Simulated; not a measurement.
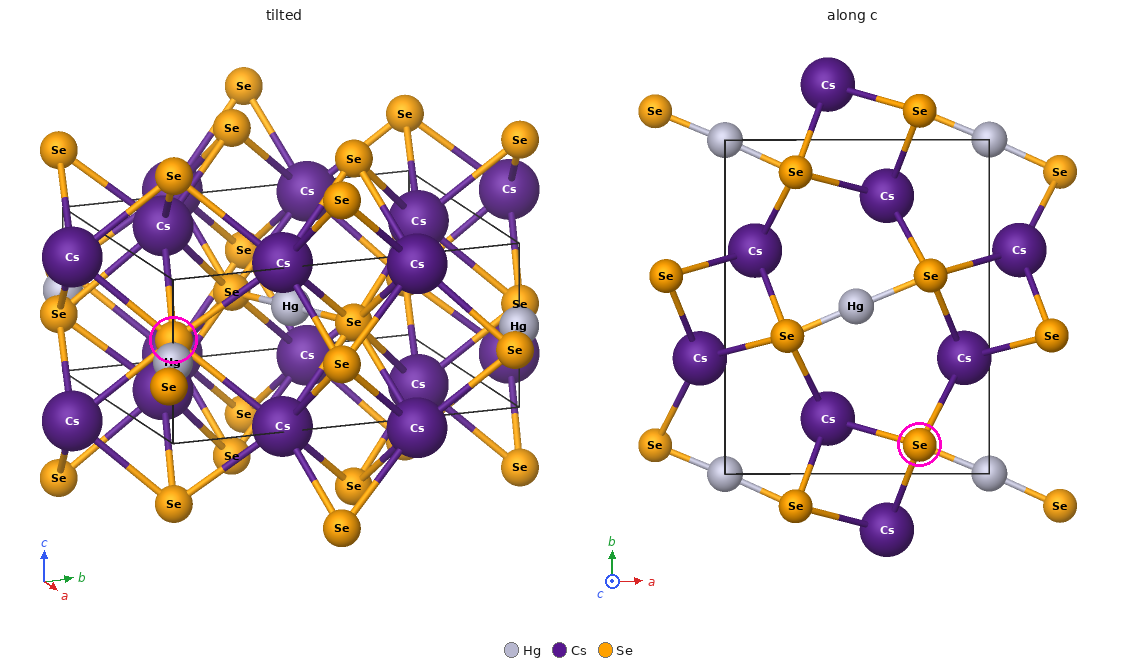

Drawn in the ball-and-stick manner and seen slightly off an axis and along the c axis. The wireframe shows the unit cell. Bonded atoms from the next cells complete the picture.

The bonds drawn are Cs–Se up to 4.60 Å, Hg–Se up to 3.03 Å (cut-off distances).

The composition is Cs2HgSe2.

> To which atoms is each Hg bonded?

Each Hg has two Se in a nearly linear arrangement.

> Which atom does the ring mark, and what are its neighbours?

It is a selenium atom, bonded to six Cs and one Hg.

> In how many dimensions do the bonds extend?

With all bonds counted the structure is a three-dimensional framework. Leaving out the bonds to Cs, what remains is separate HgSe2 groups.

The picture shows a known structure type with the cell strained and the atoms shaken on purpose; the geometry isn't optimised. It was the input of a calculation with the program.

At this level of theory the cell isn't at rest (force components up to 1.7 eV/Å), so its distances can differ from those at equilibrium, the more so the softer the solid.

The run behind this (10 atoms in its input) took 62 s of wall time on 2 threads (processor not recorded). The program was a development build.
